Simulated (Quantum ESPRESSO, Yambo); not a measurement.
# Quasiparticle gap of TiO2 (1T monolayer) in Yambo, part 2 of 2

How does a plane-wave GW calculation on TiO2 (1T monolayer) run from the first input to the gap?

Quantum ESPRESSO 7.5 and Yambo 5.3.0; PBE and many-body steps on it, plane waves. Known limits of the many-body steps: not at the basis limit.

So far. Step 3 (Bands along the symmetry lines): The gap is 2.755 eV, as in the run before at this level. Step 4 (Empty states on the mesh, 9×9×1 mesh, 42 bands): On this mesh the gap is 2.780 eV.

## (5) Conversion and set-up

This step: Yambo 5.3.0; conversion and set-up on PBE, plane waves, norm-conserving pseudopotentials.

The states are converted to the many-body program's format and the q mesh is built.

Run with:

```sh
$ (cd o/x.save; p2y > p2y.log; mv SAVE ../..); yambo > setup.log
```

Output:

```text
 Yambo, version 5.3.0

 [02] CORE Variables Setup
 =========================

  [02.01] Unit cells
  ==================

  Cell kind             :  HCP
  Atoms in the cell     :  Ti  O
  number of Ti atoms    :  1
  number of O  atoms    :  2

  List of atomic masses
  Mass of Ti    :  47.86700
  Mass of O     :  15.99900

  List of atomic coordinates    : [cc]
  Ti1       :   0.00000   0.00000  13.22808  order 1
  O1       : -0.59736E-09   3.2609       15.046      order 2
  O2       :   2.82405   1.63047  11.41012  order 3

  Alat factors          :   5.64810   4.89140  26.45617 [a.u.]
  Direct lattice volume :  730.9077 [a.u.]
  Direct lattice vectors:  A[ 1 ]  A[ 2 ]  A[ 3 ]
   A[ 1 ]:   1.0000      0.77267E-10   0.0000      [iru]
    5.6481      0.37795E-09   0.0000      [cc]
   A[ 2 ]: -0.500000  1.000000  0.000000  [iru]
  -2.824051  4.891399  0.000000  [cc]
   A[ 3 ]:  0.000000  0.000000  1.000000  [iru]
    0.00000   0.00000  26.45617  [cc]

  Recip. lattice volume :  0.339373 [a.u.]
  Recip. lattice vectors:  B[ 1 ]  B[ 2 ]  B[ 3 ]
   B[ 1 ]:  1.000000  0.500000  0.000000  [iku]
   1.112442  0.642269 -0.000000  [cc]
   B[ 2 ]: -0.77267E-10   1.0000       0.0000      [iku]
  -0.85955E-10   1.2845       0.0000      [cc]
   B[ 3 ]:  0.000000  0.000000  1.000000  [iku]
   0.000000 -0.000000  0.237494  [cc]

  [02.02] Symmetries
  ==================

  Inversion symmetry    : yes
  Spatial inversion     : yes
  Inversion index       :   7
  K-space Time-reversal : no
  Magnetic symmetries   : no
  Group table correct   : yes
  Symmetries units      :  [cc]

   [S  1]:   1.0000     -0.31645E-26   0.0000      0.51500E-16   1.0000       0.0000       0.0000       0.0000       1.0000
   [S  2]:   1.0000      0.13383E-09   0.0000      0.19317E-09  -1.0000       0.0000       0.0000       0.0000      -1.0000
   [S  3]: -0.500000  0.866025  0.000000 -0.866025 -0.500000  0.000000  0.000000  0.000000  1.000000
[...]
[S 11]:  0.500000  0.866025  0.000000  0.866025 -0.500000  0.000000  0.000000  0.000000  1.000000
   [S 12]:  0.500000 -0.866025  0.000000 -0.866025 -0.500000  0.000000  0.000000  0.000000  1.000000

  [02.03] Reciprocal space
  ========================

  nG shells         :   3201
  nG charge         :   65559
  nG WFs            :  10319
  nC WFs            :   8203
  G-vecs. in first 80 shells:  [ Number ]
     1    3    5    7    9   11   17   29   41
    43   55   67   69   81   83   95  107  109
   115  127  139  151  163  165  177  189  201
[...]
777   789   801   813   837   849   861   863
  ...
  Shell energy in first 80 shells:  [ mHa ]
[...]
6028.94      6120.25      6226.35      6345.39      6352.56      6480.17      6536.11      6712.48      6790.39
    7157.01      7170.41      7219.65      7241.15      7361.12      7425.16      7453.37      7537.97      7580.04
[...]
WF components:   8165
  K [ 3]         [rlu]:  0.47044E-26  0.22222       0.0000
         WF components:   8168
[...]
K [ 8]         [rlu]:  0.111111  0.333333  0.000000
[...]
K [ 9]         [rlu]:  0.111111  0.444444  0.000000
[...]
K [10]         [rlu]:  0.222222  0.222222  0.000000
[...]
K [11]         [rlu]:  0.222222  0.333333  0.000000
         WF components:   8203
  K [12]         [rlu]:  0.333333  0.333333  0.000000
         WF components:   8202

  [02.05] Energies & Occupations
  ==============================

  [X] === General ===
  [X] Electronic Temperature                        :  0.000000  0.000000 [eV K]
  [X] Bosonic    Temperature                        :  0.000000  0.000000 [eV K]
  [X] Finite Temperature mode                       : no
  [X] El. density                                   :  0.22159E+24 [cm-3]
  [X] Fermi Level                                   : -3.513531 [eV]

  [X] === Gaps and Widths ===
  [X] Conduction Band Min                           :  2.779796 [eV]
  [X] Valence Band Max                              :  0.000000 [eV]
  [X] Filled Bands                                  :  12
  [X] Empty Bands                                   :   13   42
  [X] Direct Gap                                    :  2.928255 [eV]
  [X] Direct Gap localized at k                     :  1
  [X] Indirect Gap                                  :  2.779796 [eV]
  [X] Indirect Gap between kpts                     :   7   1
  [X] Last valence band width                       :  1.029361 [eV]
  [X] 1st conduction band width                     :  0.634218 [eV]

  E @ K [ 1]:  [eV]
  -56.26733 -32.55105 -32.27181 -32.27181 -17.33197 -15.54144  -3.59216  -3.59216
[...]
occ @ K [ 1]
[...]
E @ K [ 2]:  [eV]
[...]
occ @ K [ 2]
[...]
E @ K [ 3]:  [eV]
[...]
occ @ K [ 3]
[...]
E @ K [ 8]:  [eV]
[...]
occ @ K [ 8]
[...]
E @ K [ 9]:  [eV]
[...]
occ @ K [ 9]
[...]
E @ K [10]:  [eV]
[...]
occ @ K [10]
[...]
E @ K [11]:  [eV]
[...]
occ @ K [11]
[...]
E @ K [12]:  [eV]
[...]
occ @ K [12]
[...]
2.000000  2.000000  2.000000  2.000000  0.000000  0.000000  0.000000  0.000000
   0.000000  0.000000  0.000000  0.000000  0.000000  0.000000  0.000000  0.000000

 [03] Transferred momenta grid and indexing
 ==========================================

 IBZ Q-points                                      :  12
 BZ  Q-points                                      :   81

 K/Q-points units:
 rlu = crystal or reduced units; cc = cartesian coordinates; iku = interal k-units

 Q [ 1]         [rlu]:  0.000000  0.000000  0.000000
 Q [ 2]         [rlu]:  0.66075E-17  0.11111       0.0000
 Q [ 3]         [rlu]:  0.13215E-16  0.22222       0.0000
[...]
Q [ 8]         [rlu]:  0.111111  0.333333  0.000000
 Q [ 9]         [rlu]:  0.111111  0.444444  0.000000
 Q [10]         [rlu]:  0.222222  0.222222  0.000000
 Q [11]         [rlu]:  0.222222  0.333333  0.000000
 Q [12]         [rlu]:  0.333333  0.333333  0.000000

  [03.01] X indexes
  =================

   [03.01.01] Sigma indexes
   ========================

 [06] Game Over & Game summary
```

## (6) Screening and self-energy, 9×9×1 mesh, 42 bands, screening to 74.8 eV

G0W0 replaces the xc potential by the self-energy, built once from these orbitals. Only a window of levels is corrected, while the sums run over the empty bands that the input names.

This step: G0W0 on PBE, plane waves, norm-conserving pseudopotentials.

Input file gw1.in:

```
HF_and_locXC
gw0
dyson
ppa
em1d
rim_cut
rim_w
RandQpts= 3000000
RandGvec= 100 RL
CUTGeo= "slab z"
RandGvecW= 9 RL
EXXRLvcs= 76 Ry
VXCRLvcs= 304 Ry
Chimod= "HARTREE"
% BndsRnXp
 1 | 42 |
%
NGsBlkXp= 5.5 Ry
% LongDrXp
 1 | 1 | 0 |
%
% GbndRnge
 1 | 42 |
%
DysSolver= "n"
ExtendOut
PPAPntXp= 27.21138 eV
% QPkrange
 1 | 12 | 7 | 17 |
%
```

Run with:

```sh
$ OMP_NUM_THREADS=1 mpirun -n 4 yambo -F gw1.in -J gw1 -C gw1 > gw1.log
```

Output:

```text
 Yambo, version 5.3.0

 [02] CORE Variables Setup
 =========================

  [... cell, symmetries and grids as in the set-up ...]

  [02.05] Energies & Occupations
  ==============================

  [X] === General ===
  [X] Electronic Temperature                        :  0.000000  0.000000 [eV K]
  [X] Bosonic    Temperature                        :  0.000000  0.000000 [eV K]
  [X] Finite Temperature mode                       : no
  [X] El. density                                   :  0.22159E+24 [cm-3]
  [X] Fermi Level                                   : -3.513531 [eV]

  [X] === Gaps and Widths ===
  [X] Conduction Band Min                           :  2.779796 [eV]
  [X] Valence Band Max                              :  0.000000 [eV]
  [X] Filled Bands                                  :  12
  [X] Empty Bands                                   :   13   42
  [X] Direct Gap                                    :  2.928255 [eV]
  [X] Direct Gap localized at k                     :  1
  [X] Indirect Gap                                  :  2.779796 [eV]
  [X] Indirect Gap between kpts                     :   7   1
  [X] Last valence band width                       :  1.029361 [eV]
  [X] 1st conduction band width                     :  0.634218 [eV]

 [03] Transferred momenta grid and indexing
 ==========================================

 IBZ Q-points                                      :  12
 BZ  Q-points                                      :   81

 K/Q-points units:
 rlu = crystal or reduced units; cc = cartesian coordinates; iku = interal k-units

 Q [ 1]         [rlu]:  0.000000  0.000000  0.000000
 Q [ 2]         [rlu]:  0.66075E-17  0.11111       0.0000
 Q [ 3]         [rlu]:  0.13215E-16  0.22222       0.0000
 Q [ 4]         [rlu]:  0.19822E-16  0.33333       0.0000
 Q [ 5]         [rlu]:  0.26430E-16  0.44444       0.0000
 Q [ 6]         [rlu]:  0.111111  0.111111  0.000000
 Q [ 7]         [rlu]:  0.111111  0.222222  0.000000
 Q [ 8]         [rlu]:  0.111111  0.333333  0.000000
 Q [ 9]         [rlu]:  0.111111  0.444444  0.000000
 Q [10]         [rlu]:  0.222222  0.222222  0.000000
 Q [11]         [rlu]:  0.222222  0.333333  0.000000
 Q [12]         [rlu]:  0.333333  0.333333  0.000000

 [04] Coloumb potential Random Integration (RIM)
 ===============================================

 Performing RIM of v_slab

  [04.01] RIM initialization
  ==========================

  * Diagonal components only detected *

  8 x (sBL volume)        :  0.033518 [a.u.]
  sBZ random points       :  3000000
  Points outside the sBZ  :  24000829
  RL volume               :  0.339373 [a.u.]
  Integrated volume       :  0.339361 [a.u.]

  [04.02] RIM integrals
  =====================

  Gamma point sphere radius             :  0.033513 [a.u.]
  Points outside the sphere             :  2398884
  [Int_sBZ(q=0) 1/q^2]*(Vol_sBZ)^(-1/3) =:  7.312060
                                 should be <:  7.795600

  Summary of Coulomb integrals for non-metallic bands |Q|[au] RIM/Bare

  Q [1] 0.100000E-4 0.937973 * Q [2] 0.142726 0.924876
  Q [6] 0.247209 0.999043 * Q [3] 0.285453 1.006652
  Q [7] 0.377618 1.011878 * Q [4] 0.428179 1.011352
  Q [10] 0.494419 1.009933 * Q [8] 0.514607 1.009393
  Q [5] 0.570906 1.008027 * Q [11] 0.622130 1.006980
  Q [9] 0.654054 1.006364 * Q [12] 0.741628 1.005046
  Non-periodic chartesian directions : none
  Optical renormalization            :  26.45617 [au]
  Polarizability dimension           : length

 [05] Coloumb potential CutOffslab
 =================================

 Cut directionsZ
 Slab Cutoff:Z
 Symmetry test passed : yes

 [06] Dipoles
 ============

  [06.01] Setup: observables and procedures
  =========================================

 [07] Dynamic Dielectric Matrix (PPA)
 ====================================

 [WR./gw1//ndb.pp]---------------------------------------------------------------
  Brillouin Zone Q/K grids (IBZ/BZ)                :   12   81   12   81
  RL vectors                                       :  10333 [WF]
  Coulomb cutoff potential                         : slab z
  Electronic Temperature                           :  0.000000 [K]
  Bosonic    Temperature                           :  0.000000 [K]
  PPA    diel. fun.  energies                      : Perdew, Burke & Ernzerhof(X)+Perdew, Burke & Ernzerhof(C)
  wavefunctions                                    : Perdew, Burke & Ernzerhof(X)+Perdew, Burke & Ernzerhof(C)
  Global Gauge                                     : length
  X matrix size                                    :  189
  X band range                                     :    1   42
  X e/h energy range                               : -1.000000 -1.000000 [eV]
  X Time ordering                                  : R
  X Hxc Kernel                                     : HARTREE
  X Drude frequency                                :  0.000000  0.000000
  X poles                                          :  100.0000 [o/o]
  RL vectors in the sum                            :  10333
  [r,Vnl] included                                 : yes
  Field direction                                  :  0.707107E-5  0.707107E-5   0.00000
  BZ energy Double Grid                            : no
  BZ energy DbGd points                            : 0
  BZ Q point size factor                           : -1.000000
  X Optical Averaged directions                    : none

 [08] Local Exchange-Correlation + Non-Local Fock
 ================================================

 [VXC] Plane waves :   65559
 [EXS] Plane waves :   8203

 QP @ state[ 1 ] K range:   1  12
 QP @ state[ 1 ] b range:   7  17

 [xc] Functional : Perdew, Burke & Ernzerhof(X)+Perdew, Burke & Ernzerhof(C)
 [xc] LIBXC used to calculate xc functional
  PP Number of Atomic Species                      :  2
  NLCC RL compoments                               :   65559
  PP Number of Atomic Species                      :  2
  NLCC RL compoments                               :   65559

 [xc] E_xc :  -14.27425 [Ha]
      E_xc :  -28.54849 [Ry]

  Local XC kind (lXC) : Perdew, Burke & Ernzerhof(X)+Perdew, Burke & Ernzerhof(C)
  Non-Local XC kind (nlXC) : Hartree-Fock

  Corrections @ K [1] :  [eV]
 <7|nlXC|7> = -24.40270  0.91265E-17 <7|lXC|7> = -19.27099  0.47204E-16
 <8|nlXC|8> = -24.40270 -0.62160E-17 <8|lXC|8> = -19.27099 -0.94408E-16
 <9|nlXC|9> = -23.05853  0.54736E-18 <9|lXC|9> = -17.41000  0.33218E-31
 <10|nlXC|10> = -23.26220 -0.33193E-16 <10|lXC|10> = -18.27140  0.62406E-31
 <11|nlXC|11> = -25.19171  0.13003E-17 <11|lXC|11> = -20.53864  0.13638E-29
 <12|nlXC|12> = -25.19173  0.34683E-17 <12|lXC|12> = -20.53866 -0.11801E-16
 <13|nlXC|13> = -12.23903 -0.11105E-17 <13|lXC|13> = -20.45878  0.18882E-15
 <14|nlXC|14> = -12.23901 -0.10148E-17 <14|lXC|14> = -20.45872 -0.37763E-15
 <15|nlXC|15> = -12.71314  0.11765E-17 <15|lXC|15> = -21.17138 -0.75527E-15
 <16|nlXC|16> = -15.42955 -0.26700E-20 <16|lXC|16> = -23.34240 -0.47204E-16
[...]
Corrections @ K [2] :  [eV]
[...]
Corrections @ K [3] :  [eV]
[...]
Corrections @ K [4] :  [eV]
[...]
Corrections @ K [5] :  [eV]
[...]
[... 6 further k-points ...]
  Corrections @ K [12] :  [eV]
[...]
<13|nlXC|13> = -11.72537  0.23570E-18 <13|lXC|13> = -20.22075  0.56645E-15
 <14|nlXC|14> = -13.15790 -0.44839E-18 <14|lXC|14> = -21.58343 -0.74798E-31
 <15|nlXC|15> = -13.15784 -0.10645E-17 <15|lXC|15> = -21.58330  0.50949E-31
 <16|nlXC|16> = -14.76620 -0.83452E-18 <16|lXC|16> = -22.93001 -0.35403E-16
 <17|nlXC|17> = -14.76607 -0.74315E-19 <17|lXC|17> = -22.92971 -0.18882E-15

  [08.01] Hartree-Fock occupations report
  =======================================

  [Hartree-Fock] === General ===
  [Hartree-Fock] Electronic Temperature             :  0.000000  0.000000 [eV K]
  [Hartree-Fock] Bosonic    Temperature             :  0.000000  0.000000 [eV K]
  [Hartree-Fock] Finite Temperature mode            : no
  [Hartree-Fock] El. density                        :  0.22159E+24 [cm-3]
  [Hartree-Fock] Fermi Level                        : -3.513531 [eV]

  [Hartree-Fock] === Gaps and Widths ===
  [Hartree-Fock] Conduction Band Min                :  10.66439 [eV]
  [Hartree-Fock] Valence Band Max                   : -4.801522 [eV]
  [Hartree-Fock] Filled Bands                       :  12
  [Hartree-Fock] Empty Bands                        :   13   42
  [Hartree-Fock] Direct Gap                         :  15.62561 [eV]
  [Hartree-Fock] Direct Gap localized at k          :  3
  [Hartree-Fock] Indirect Gap                       :  15.46591 [eV]
  [Hartree-Fock] Indirect Gap between kpts          :   1   5
  [Hartree-Fock] Last valence band width            :  1.463589 [eV]
  [Hartree-Fock] 1st conduction band width          :  0.850211 [eV]

 [09] Dyson equation: Newton solver
 ==================================

  [09.01] RIM-W interpolation
  ===========================

  [WARNING] RIM-W works only for 2D semiconductors with slab cutoff
  Found compatible q grid: 2D
  q_min[ 1 ]:  0.11111      0.38538E-11   0.0000     [rlu]
   0.111111  0.055556  0.000000 [iku]
  q_min[ 2 ]:  0.66075E-17  0.11111       0.0000     [rlu]
  -0.85852E-11  0.11111       0.0000     [iku]
  G-vectors :   9
  G-vectors loaded:   61
  Number of interpolated frequencies:  2

  Evaluating coefficients q = 0
  Evaluating coefficients q = 0

  [09.02] RIM-W integrals
  =======================

  8 x (sBL volume)        :  0.033518 [a.u.]
  sBZ random points       :  3000000
  Points outside the sBZ  :  24000829
  RL volume               :  0.339373 [a.u.]
  Integrated volume       :  0.339361 [a.u.]

  [09.03] RIM integrals
  =====================

  Comparison between head Wc = W - v averages: < Wc > [au] RIM-W/RIM

   < -Wc [Q = 1] > 0.192353E-1 0.154322E-4 * < -Wc [Q = 2] > 0.004434 0.004306
   < -Wc [Q = 3] > 0.924012E-3 0.909519E-3 * < -Wc [Q = 4] > 0.325585E-3 0.322417E-3
   < -Wc [Q = 5] > 0.148173E-3 0.147255E-3 * < -Wc [Q = 6] > 0.001313 0.001289
   < -Wc [Q = 7] > 0.453375E-3 0.448341E-3 * < -Wc [Q = 8] > 0.197543E-3 0.196212E-3
   < -Wc [Q = 9] > 0.100155E-3 0.996492E-4 * < -Wc [Q = 10] > 0.220292E-3 0.218721E-3
   < -Wc [Q = 11] > 0.115401E-3 0.114807E-3 * < -Wc [Q = 12] > 0.683190E-4 0.680159E-4

  Comparison between head Wc = W - v averages: < Wc > [au] RIM-W/RIM

   < -Wc [G = 1,G`=0] > 0.192353E-1 0.154322E-4 * < -Wc [G = 2,G`=0] >-0.001292 0.000000
   < -Wc [G = 3,G`=0] >-0.001292 0.000000 * < -Wc [G = 4,G`=0] > 0.574613E-4  0.00000
   < -Wc [G = 5,G`=0] > 0.574569E-4  0.00000 * < -Wc [G = 6,G`=0] > 0.907885E-5  0.00000
   < -Wc [G = 7,G`=0] > 0.908885E-5  0.00000 * < -Wc [G = 8,G`=0] >-0.943855E-5  0.00000
   < -Wc [G = 9,G`=0] >-0.943994E-5  0.00000

 [10] G0W0 (W PPA)
 =================

 [  GW  ] Bands range     :    1   42
 [GW/PPA] G damping       :  0.100000 [eV]

 QP @ state[ 1 ] K range:   1  12
 QP @ state[ 1 ] b range:   7  17

  Sc/G bands                                       :    1   42
  Sc/G damping                                     :  0.100000 ev
  Sc bands terminator                              : no
  Sx RL components                                 :   8203

  QP @ state[ 1 ] K range                          :   1  12
  QP @ state[ 1 ] b range                          :   7  17
  GF energies kind                                 : Perdew, Burke & Ernzerhof(X)+Perdew, Burke & Ernzerhof(C)
  GF WF`s kind                                     : Perdew, Burke & Ernzerhof(X)+Perdew, Burke & Ernzerhof(C)
  Xs energies kind                                 : Perdew, Burke & Ernzerhof(X)+Perdew, Burke & Ernzerhof(C)
  Xs WF`s kind                                     : Perdew, Burke & Ernzerhof(X)+Perdew, Burke & Ernzerhof(C)

 [14] Game Over & Game summary
```

Numbers from this step:

```yaml
g0w0_gap_on_the_mesh: 5.360 eV
starting_gap_on_the_mesh: 2.780 eV
k_of_the_valence_top: 0.1111, 0.2222, 0
k_of_the_conduction_bottom: 0, 0, 0
least_direct_g0w0_gap_on_the_computed_points: 5.445 eV
z_at_the_valence_top: 0.7472
z_at_the_conduction_bottom: 0.7520
```

The gap on the mesh goes from 2.78 eV to 5.36 eV, a correction of +2.58 eV. The start differs from the 2.75 eV found before because the two sample other k points.

Limits: finite bands, cutoff and mesh. v1 is the top filled band, c1 the lowest empty one. The levels before and after the correction (eV, zero at the valence-band top of each column):

```
           conduction bottom  valence top
Kohn-Sham               2.78         0.00
     G0W0               5.36         0.00
```

```
                        level  energy (eV)
Kohn-Sham                Γ v3       -0.607
Kohn-Sham             Γ v2-v1       -0.148
Kohn-Sham             Γ c1-c2        2.780
Kohn-Sham                Γ c3        4.493
Kohn-Sham  (0.111 0.222 0) v3       -1.946
Kohn-Sham  (0.111 0.222 0) v2       -1.343
Kohn-Sham  (0.111 0.222 0) v1        0.000
Kohn-Sham  (0.111 0.222 0) c1        3.377
Kohn-Sham  (0.111 0.222 0) c2        3.683
Kohn-Sham  (0.111 0.222 0) c3        4.076
     G0W0                Γ v3       -0.815
     G0W0             Γ v2-v1       -0.085
     G0W0             Γ c1-c2        5.360
     G0W0                Γ c3        7.040
     G0W0  (0.111 0.222 0) v3       -2.144
     G0W0  (0.111 0.222 0) v2       -1.367
     G0W0  (0.111 0.222 0) v1        0.000
     G0W0  (0.111 0.222 0) c1        5.888
     G0W0  (0.111 0.222 0) c2        6.263
     G0W0  (0.111 0.222 0) c3        6.753
```

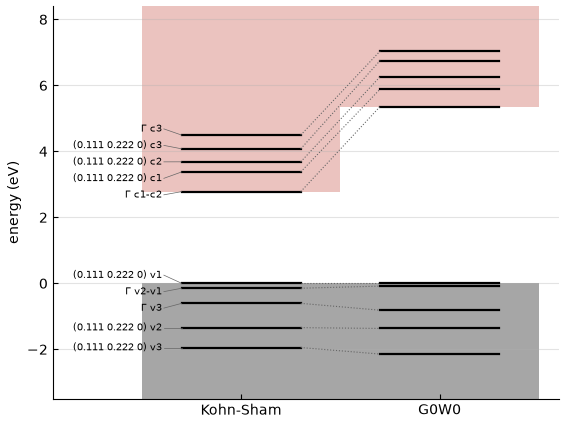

Levels before and after the correction. Shaded: valence and conduction bands.

## (7) Where the time went

Times are wall times on the hardware named with each run, good to a factor of about two.

```
                          step     time  memory (GiB)
                  ground state     12 s          0.43
bands along the symmetry lines    5.9 s          0.35
      empty states on the mesh    6.1 s          0.43
```

## (8) Results

```json
{
 "PBE gap": "2.75 eV, indirect",
 "G0W0 gap on the mesh": "5.36 eV",
 "G0W0 gap over the zone (rigid shift)": "5.33 eV",
 "GW settings": "9×9×1 mesh, 42 bands, screening to 74.8 eV, Godby-Needs plasmon pole",
 "known limits": "not at the basis limit"
}
```

In words: G0W0 moves the gap on the mesh from 2.78 eV to 5.36 eV (+2.58 eV), with Z of 0.75 and 0.75 at the edges. The mesh misses the band edges by 0.03 eV in all; a rigid shift gives 5.33 eV for the zone. The dearest step here is «screening and self-energy». Bands and cutoff are finite, so the gap is not at the basis limit. The miss can reach some tenths of an eV and take either sign; the mesh is an error of its own.

[Paths, hosts, dates, memory and timing lines, banners, echoed tables and standing remarks are left out of the program output.]

[Logs are printed without paths, hosts, clocks, repeated set-up lines and the standing remarks that a program may print on its own settings, such as how far it seeks lower states.]

[Runs of the session that timed out or met a known fault of the program may be left out.]

[Hosts, paths, dates, database ids (printed as entryN), source tags and the programs' standing remarks are cut or masked in the printed files.]
